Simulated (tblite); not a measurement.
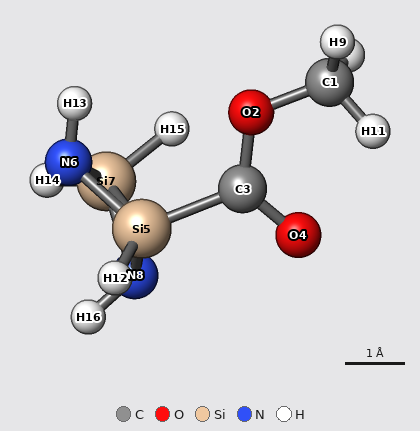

The starting structure (ball-and-stick view, seen at a tilt; atoms are numbered from 1 in the order of the input).

Geometry relaxation of C$_{2}$H$_{8}$N$_{2}$O$_{2}$Si$_{2}$ (part 1 of 2)

C$_{2}$H$_{8}$N$_{2}$O$_{2}$Si$_{2}$, computed with GFN2-xTB geometry optimisation, gas phase (tblite 0.8.0).

It belongs to a series of runs on one base structure; here: H on Si replaced by COOCH3.

### The input
```
{"job": {"kind": "relax", "xc": "GFN2-xTB", "basis": "xTB"}, "charge": 0, "multiplicity": 1}
C      2.843700     0.669900     0.347900
O      1.520900     0.248400     0.692000
C      0.884700    -0.597800    -0.158200
O      1.351700    -1.009500    -1.261100
Si    -0.817400    -1.163800     0.279000
N     -1.847400     0.016400     1.119700
Si    -2.141000     0.748200    -0.499600
N     -1.861500    -0.887700    -1.155900
H      3.527700     0.737100     1.213500
H      2.784100     1.621400    -0.220100
H      3.320700    -0.049600    -0.365900
H     -0.919800    -2.510100     0.823900
H     -1.357600     0.654000     1.794100
H     -3.466600     1.307100    -0.667400
H     -1.112100     1.729600    -0.838500
H     -2.717700    -1.504700    -1.114900
```

The first line tells a small driver script what to run in tblite; the rest is the geometry in Å.

Machine: 1 CPU thread, shared host.

Run as:
```bash
OMP_NUM_THREADS=1 python <driver script> task.json out
```

### What the program printed
```
step      E/eV     max force
  0    -702.26169    3.911
  1    -702.49908    4.288
  2    -702.65170    0.892
  3    -702.71131    0.682
  4    -702.80193    0.780
  5    -702.84705    0.720
  6    -702.90165    0.529
  7    -702.92958    0.440
  8    -702.96346    0.452
  9    -702.99369    0.398
 10    -703.02429    0.431
 11    -703.04945    0.399
 12    -703.07224    0.405
 13    -703.09448    0.360
 14    -703.11623    0.547
 15    -703.13736    0.488
 16    -703.14139    1.208
 17    -703.17119    0.349
 18    -703.19353    0.364
 19    -703.23636    0.685
 20    -703.25766    0.416
 21    -703.28111    0.401
 22    -703.30148    0.367
 23    -703.31363    0.273
 24    -703.32426    0.232
 25    -703.33057    0.181
 26    -703.33437    0.197
 27    -703.34041    0.191
 28    -703.34655    0.219
 29    -703.35198    0.163
 30    -703.35562    0.139
 31    -703.35877    0.147
 32    -703.36210    0.148
 33    -703.36538    0.135
 34    -703.36845    0.155
 35    -703.37161    0.168
 36    -703.37510    0.161
 37    -703.37874    0.167
 38    -703.38207    0.140
 39    -703.38502    0.147
 40    -703.38833    0.215
 41    -703.39231    0.258
 42    -703.39660    0.214
 43    -703.40035    0.150
 44    -703.40353    0.146
 45    -703.40649    0.141
 46    -703.40968    0.146
 47    -703.41269    0.223
 48    -703.41596    0.211
 49    -703.41982    0.161
 50    -703.42446    0.186
 51    -703.42905    0.300
 52    -703.43582    0.273
 53    -703.44313    0.265
 54    -703.44952    0.204
 55    -703.45320    0.216
 56    -703.45651    0.180
 57    -703.45885    0.162
 58    -703.46171    0.130
 59    -703.46059    0.612
 60    -703.46529    0.101
 61    -703.46647    0.172
 62    -703.46853    0.107
 63    -703.46977    0.117
 64    -703.47088    0.090
 65    -703.47187    0.079
 66    -703.47256    0.085
 67    -703.47315    0.088
 68    -703.47372    0.100
 69    -703.47420    0.064
 70    -703.47462    0.074
 71    -703.47494    0.040
 72    -703.47527    0.037
 73    -703.47554    0.042
 74    -703.47587    0.050
 75    -703.47613    0.055
 76    -703.47636    0.045
 77    -703.47662    0.032
 78    -703.47688    0.041
 79    -703.47709    0.044
 80    -703.47724    0.045
 81    -703.47738    0.034
 82    -703.47756    0.034
 83    -703.47772    0.028
 84    -703.47781    0.016
 85    -703.47785    0.020
 86    -703.47789    0.015
 87    -703.47794    0.019
 88    -703.47800    0.019
 89    -703.47809    0.026
 90    -703.47818    0.032
 91    -703.47831    0.035
 92    -703.47846    0.034
 93    -703.47860    0.033
 94    -703.47869    0.026
 95    -703.47874    0.023
 96    -703.47879    0.024
 97    -703.47886    0.024
 98    -703.47898    0.041
 99    -703.47923    0.070
100    -703.47966    0.095
101    -703.48025    0.102
102    -703.48080    0.068
103    -703.48112    0.075
104    -703.48124    0.060
105    -703.48145    0.047
106    -703.48172    0.091
107    -703.48208    0.129
108    -703.48253    0.152
109    -703.48297    0.104
110    -703.48350    0.086
111    -703.48419    0.057
112    -703.48522    0.061
113    -703.48589    0.051
114    -703.48575    0.203
115    -703.48637    0.116
116    -703.48666    0.078
117    -703.48694    0.051
118    -703.48728    0.081
119    -703.48771    0.094
120    -703.48811    0.100
121    -703.48837    0.057
122    -703.48866    0.096
123    -703.48915    0.077
124    -703.48927    0.188
125    -703.48986    0.063
126    -703.49014    0.069
127    -703.49052    0.087
128    -703.49084    0.060
129    -703.49139    0.048
130    -703.49164    0.068
131    -703.49180    0.065
132    -703.49199    0.054
133    -703.49224    0.066
134    -703.49273    0.101
135    -703.49308    0.105
136    -703.49353    0.115
137    -703.49386    0.042
138    -703.49399    0.176
139    -703.49429    0.041
140    -703.49447    0.037
141    -703.49482    0.048
142    -703.49505    0.049
143    -703.49560    0.049
144    -703.49603    0.045
145    -703.49639    0.062
146    -703.49425    0.512
147    -703.49662    0.084
148    -703.49672    0.047
149    -703.49685    0.038
150    -703.49694    0.036
151    -703.49699    0.017
152    -703.49707    0.035
153    -703.49712    0.035
154    -703.49717    0.029
155    -703.49720    0.016
156    -703.49723    0.012
157    -703.49725    0.012
158    -703.49728    0.018
159    -703.49731    0.020
160    -703.49734    0.019
161    -703.49737    0.011
162    -703.49739    0.010
163    -703.49740    0.009
```

### Trajectory as extended XYZ (Å, eV, eV/Å), 14 of the 164 frames kept, from step=0 to step=163
```
16
Properties=species:S:1:pos:R:3:forces:R:3 step=0 energy=-702.26169
C     2.8437    0.6699    0.3479    0.6280  -0.1510  -1.0990
O     1.5209    0.2484    0.6920    0.1790  -0.7870  -0.7100
C     0.8847   -0.5978   -0.1582    2.4650  -0.4850  -2.9980
O     1.3517   -1.0095   -1.2611   -0.7430   1.4820   3.4480
Si   -0.8174   -1.1638    0.2790   -2.0060  -0.7920   0.3880
N    -1.8474    0.0164    1.1197    1.7130   1.5200   0.1900
Si   -2.1410    0.7482   -0.4996   -0.6480  -0.2440   0.3070
N    -1.8615   -0.8877   -1.1559   -0.7170  -0.5160   0.5400
H     3.5277    0.7371    1.2135   -0.8250   0.1140  -0.1700
H     2.7841    1.6214   -0.2201    0.0400  -0.2650   0.5760
H     3.3207   -0.0496   -0.3659   -0.5360   0.2140   0.4540
H    -0.9198   -2.5101    0.8239    0.1360   0.0730   0.0300
H    -1.3576    0.6540    1.7941   -0.9440  -0.9360  -0.4690
H    -3.4666    1.3071   -0.6674   -0.1000  -0.1020   0.0570
H    -1.1121    1.7296   -0.8385    0.0070  -0.1200  -0.1940
H    -2.7177   -1.5047   -1.1149    1.3510   0.9950  -0.3500
16
Properties=species:S:1:pos:R:3:forces:R:3 step=13 energy=-703.09448
C     2.8097    0.6413    0.3212   -0.0540  -0.1200  -0.1430
O     1.5179    0.1327    0.6292   -0.1500  -0.0270   0.2080
C     0.9475   -0.7191   -0.2433    0.1020   0.1490   0.0830
O     1.4935   -1.0474   -1.2663   -0.0390  -0.1730  -0.0240
Si   -0.8267   -1.1795    0.3375    0.1070   0.1000   0.0270
N    -1.5537    0.2242    1.0969   -0.0380   0.0190   0.1400
Si   -2.2007    0.8157   -0.4128   -0.0140   0.0160  -0.1710
N    -1.8741   -0.8086   -0.9892   -0.1600   0.0410  -0.2450
H     3.3764    0.7182    1.2485   -0.1070   0.1160  -0.0650
H     2.7172    1.5962   -0.1944   -0.0030   0.1760   0.1800
H     3.2888   -0.0486   -0.3650    0.2540  -0.2200  -0.1280
H    -0.9219   -2.4902    0.9244   -0.0480  -0.2060   0.2220
H    -1.4281    0.6623    1.9959    0.1600  -0.0220  -0.1920
H    -3.5861    1.2187   -0.5536   -0.0940   0.0000   0.1930
H    -1.2501    1.7096   -1.0779   -0.1250   0.1130   0.0100
H    -2.5170   -1.4164   -1.4626    0.2080   0.0390  -0.0950
16
Properties=species:S:1:pos:R:3:forces:R:3 step=25 energy=-703.33057
C     2.7932    0.6111    0.3195   -0.0090  -0.0530  -0.0330
O     1.5194    0.0389    0.6151    0.0340   0.0240  -0.0200
C     0.9681   -0.8518   -0.2248   -0.0070   0.0770  -0.0490
O     1.5128   -1.2529   -1.2252    0.0600   0.0020   0.1320
Si   -0.8424   -1.1823    0.3424    0.0620  -0.0030  -0.0550
N    -1.4705    0.2918    1.0140    0.0090  -0.0690   0.0020
Si   -2.2832    0.8305   -0.4316   -0.0040  -0.0880   0.1130
N    -1.9500   -0.8091   -0.9530    0.0740  -0.0040   0.0840
H     3.3158    0.7210    1.2723   -0.0150   0.0080  -0.1470
H     2.6549    1.5882   -0.1553   -0.0250  -0.0850   0.0990
H     3.3514   -0.0341   -0.3625   -0.0320  -0.0500   0.0500
H    -0.9905   -2.4064    1.1282   -0.0660   0.1000  -0.1350
H    -1.2553    0.7318    1.8855    0.0210   0.1710   0.0260
H    -3.6837    1.1298   -0.1835   -0.0690  -0.0310  -0.0410
H    -1.5766    1.8536   -1.2079   -0.0570  -0.0150   0.0300
H    -2.0708   -1.2511   -1.8445    0.0240   0.0170  -0.0540
16
Properties=species:S:1:pos:R:3:forces:R:3 step=38 energy=-703.38207
C     2.8113    0.5910    0.3137    0.0380  -0.0300  -0.0120
O     1.5307    0.0620    0.6274   -0.0790   0.0800  -0.0160
C     1.0019   -0.8590   -0.1924   -0.0140  -0.0420   0.1020
O     1.6004   -1.3401   -1.1231   -0.0580  -0.0060   0.0420
Si   -0.8241   -1.1326    0.3305   -0.0080  -0.0070  -0.0130
N    -1.4924    0.3153    1.0334    0.1070   0.0120   0.0240
Si   -2.3668    0.8160   -0.3942    0.0080  -0.0130   0.0340
N    -1.9267   -0.7779   -0.9630   -0.0010   0.0180  -0.0680
H     3.3669    0.6984    1.2411    0.0270   0.0170   0.0650
H     2.6834    1.5629   -0.1653    0.0380   0.0160  -0.0030
H     3.3220   -0.0926   -0.3622    0.1060  -0.0300  -0.0860
H    -1.0738   -2.3825    1.0335    0.0250   0.0020   0.0090
H    -1.1491    0.8461    1.8145   -0.0960  -0.0100  -0.0640
H    -3.7939    0.9823   -0.1461    0.0560  -0.0230  -0.0140
H    -1.7389    1.8865   -1.1733   -0.0850   0.0260   0.0500
H    -1.9585   -1.1667   -1.8858   -0.0630  -0.0130  -0.0500
16
Properties=species:S:1:pos:R:3:forces:R:3 step=50 energy=-703.42446
C     2.8883    0.5773    0.2898    0.0170  -0.0500   0.0110
O     1.5503    0.1689    0.5810    0.1250   0.0540  -0.0950
C     1.0326   -0.8594   -0.1040    0.0200   0.0050   0.0880
O     1.6561   -1.5120   -0.9032    0.1320  -0.0580  -0.0590
Si   -0.8147   -1.0851    0.3114   -0.0490   0.0410  -0.1060
N    -1.4781    0.3666    0.9943   -0.0890   0.0030  -0.0490
Si   -2.4569    0.8009   -0.3880    0.0250   0.1040   0.1290
N    -1.8566   -0.7020   -1.0281   -0.0720   0.1040  -0.0680
H     3.4427    0.6380    1.2297   -0.0940   0.0300  -0.0790
H     2.8547    1.5587   -0.1961    0.0320  -0.1660   0.0780
H     3.3560   -0.1615   -0.3693   -0.0490   0.1010   0.0190
H    -1.1155   -2.3696    0.9334    0.0200   0.0340   0.0320
H    -1.1703    0.9142    1.7749   -0.0520  -0.0210   0.0370
H    -3.8871    0.7490   -0.1174   -0.0320   0.0060   0.0260
H    -2.0281    2.0189   -1.0782   -0.0160  -0.0590   0.0050
H    -1.9809   -1.0938   -1.9418    0.0800  -0.1280   0.0310
16
Properties=species:S:1:pos:R:3:forces:R:3 step=63 energy=-703.46977
C     2.9846    0.5423    0.2521   -0.0110   0.0070   0.0010
O     1.5988    0.2710    0.4292   -0.0510  -0.0320  -0.0570
C     1.1019   -0.8677   -0.0607   -0.0070  -0.0570  -0.0500
O     1.7715   -1.7118   -0.6080   -0.0510   0.0810   0.0680
Si   -0.7837   -0.9724    0.2267    0.0040  -0.0100  -0.0150
N    -1.4990    0.4359    0.9450    0.0130  -0.0540  -0.0200
Si   -2.5865    0.8000   -0.3631   -0.0250  -0.0360  -0.0130
N    -1.7651   -0.5358   -1.1419   -0.0430   0.0340   0.0420
H     3.4628    0.5482    1.2305    0.0580   0.0100   0.0270
H     3.0732    1.5207   -0.2164    0.0370   0.0430  -0.0020
H     3.4321   -0.2246   -0.3816    0.0120  -0.0330  -0.0030
H    -1.1156   -2.2521    0.8519   -0.0010  -0.0060   0.0010
H    -1.3241    0.8936    1.8178   -0.0110   0.0270   0.0280
H    -3.9872    0.5281   -0.0475    0.0320  -0.0100   0.0010
H    -2.3656    2.1002   -0.9861    0.0160  -0.0310  -0.0330
H    -2.0057   -1.0666   -1.9595    0.0280   0.0670   0.0270
16
Properties=species:S:1:pos:R:3:forces:R:3 step=75 energy=-703.47613
C     3.0131    0.5301    0.2350    0.0030   0.0060  -0.0100
O     1.6106    0.3057    0.3526    0.0020   0.0370   0.0050
C     1.1095   -0.8630   -0.0504   -0.0010   0.0060  -0.0010
O     1.7815   -1.7607   -0.4977   -0.0020  -0.0060   0.0060
Si   -0.7793   -0.9422    0.2120   -0.0120  -0.0070   0.0050
N    -1.5063    0.4547    0.9420   -0.0070  -0.0100  -0.0260
Si   -2.6257    0.7915   -0.3473    0.0190   0.0080   0.0060
N    -1.7607   -0.4948   -1.1505   -0.0070   0.0060   0.0250
H     3.4578    0.5176    1.2318    0.0030  -0.0220  -0.0200
H     3.1555    1.5093   -0.2197   -0.0020   0.0070  -0.0090
H     3.4619   -0.2484   -0.3853   -0.0120  -0.0060   0.0250
H    -1.1181   -2.2249    0.8304    0.0030  -0.0020  -0.0120
H    -1.3677    0.8900    1.8330    0.0050   0.0050   0.0240
H    -4.0005    0.4465   -0.0016   -0.0190   0.0150   0.0000
H    -2.4645    2.0851   -0.9999    0.0000  -0.0040   0.0160
H    -1.9745   -0.9875   -1.9960    0.0270  -0.0330  -0.0340
```

Time and hardware: the GFN2-xTB geometry optimisation behind this (16 atoms in its input) took 1.1 s of wall time on one thread of Arm Neoverse V2, with a peak memory of 0.18 GiB. The machine was shared, so the time is rough.
